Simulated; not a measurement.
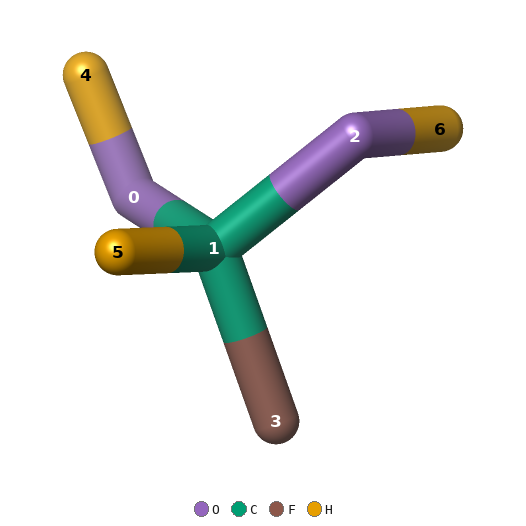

The structure as it stands in the input. Atoms are numbered from 0, in the order of the input.

Input file:

```yaml
crystal:
  periodic: [false, false, false]
  atoms:
    - {symbol: O, position_ang: [-0.645041, 0.104321, -1.002297]}
    - {symbol: C, position_ang: [-0.228573, -0.088073, 0.299733]}
    - {symbol: O, position_ang: [1.109261, 0.135702, 0.475783]}
    - {symbol: F, position_ang: [-0.537593, -1.383742, 0.569945]}
    - {symbol: H, position_ang: [-0.464330, 1.019366, -1.237604]}
    - {symbol: H, position_ang: [-0.755152, 0.546275, 1.020388]}
    - {symbol: H, position_ang: [1.582629, -0.401951, -0.171748]}
basis:
  gaussian: {orbitals: def2-SVP}
magnetization: {spin_polarized: true, initial_magnetization: 0}
hamiltonian: {xc: {name: PBE}, dispersion: d3bjatm}
md: {timestep: 0.5 fs, n_steps: 20, ensemble: nvt_langevin, temperature: 700, initial_velocities: maxwell_boltzmann, friction: 0.01, seed: 199}
```

Command:

```sh
dft run in.yaml --threads 2 --pin off --events-out ev --progress --plain --max-ram 4352MiB
```

What the program printed (its end):

```
mean field -7882.42651614 eV, -289.6738315677 hartree, gradient 6.5e-6 eV, S^2 0.000000; 0 other end points of the search recorded, 0 dependent functions left out
the calculation of the forces begins
reference -7882.42653739 eV, -289.6738323485 hartree; 17, 17 occupied and 54, 54 virtual orbitals, 766 factors
md step    19: t =     9.50 fs  T =   417.8 K  F+E_penalty+E_count = -7882.50691720 eV  E_kin = 0.378048 eV  (30 SCF iters)
these checks for a lower state are left out or cut short: starts, cluster_reference, orbital_swaps, neighbouring_geometries, increment
766 factors; their error is unknown
mean field -7882.41727443 eV, -289.6734919410 hartree, gradient 6.1e-6 eV, S^2 0.000000; 0 other end points of the search recorded, 0 dependent functions left out
the calculation of the forces begins
reference -7882.41729563 eV, -289.6734927199 hartree; 17, 17 occupied and 54, 54 virtual orbitals, 766 factors
766 factors; their error is unknown
mean field -7882.41727443 eV, -289.6734919410 hartree, gradient 6.1e-6 eV, S^2 0.000000; 1 other end points of the search recorded, 0 dependent functions left out
the calculation of the forces begins
reference -7882.41729563 eV, -289.6734927199 hartree; 17, 17 occupied and 54, 54 virtual orbitals, 766 factors
md step    20: t =    10.00 fs  T =   402.8 K  F+E_penalty+E_count = -7882.49771368 eV  E_kin = 0.364436 eV  (28 SCF iters)
Total energy: -7882.49773488 eV, -289.6764488079 hartree
Atom 0 at    -0.587514     0.105105    -1.006299 Å, force    -0.318597     0.731813    -0.160682 eV/Å
Atom 1 at    -0.200212    -0.128320     0.324417 Å, force    -1.222255     2.497187    -0.341105 eV/Å
Atom 2 at     1.136585     0.112139     0.469418 Å, force    -0.234406     0.979628     1.396704 eV/Å
Atom 3 at    -0.603003    -1.378283     0.546558 Å, force     0.282046    -1.353688     0.456652 eV/Å
Atom 4 at    -0.397665     1.049130    -1.251596 Å, force    -0.012230    -0.848628     0.440176 eV/Å
Atom 5 at    -0.735693     0.545694     1.111232 Å, force     0.502341    -0.508240    -0.984554 eV/Å
Atom 6 at     1.602540    -0.657135     0.188227 Å, force     1.003100    -1.498071    -0.807191 eV/Å
Dipole moment:     0.192218     0.214603    -0.034731 e Å
```

The calculation finished and met its thresholds.

Cost: the run behind this (7 atoms in its input) took 31 s (wall time) on 2 threads of Arm Neoverse V1. The host was shared, so the time is rough. The program was a development build.
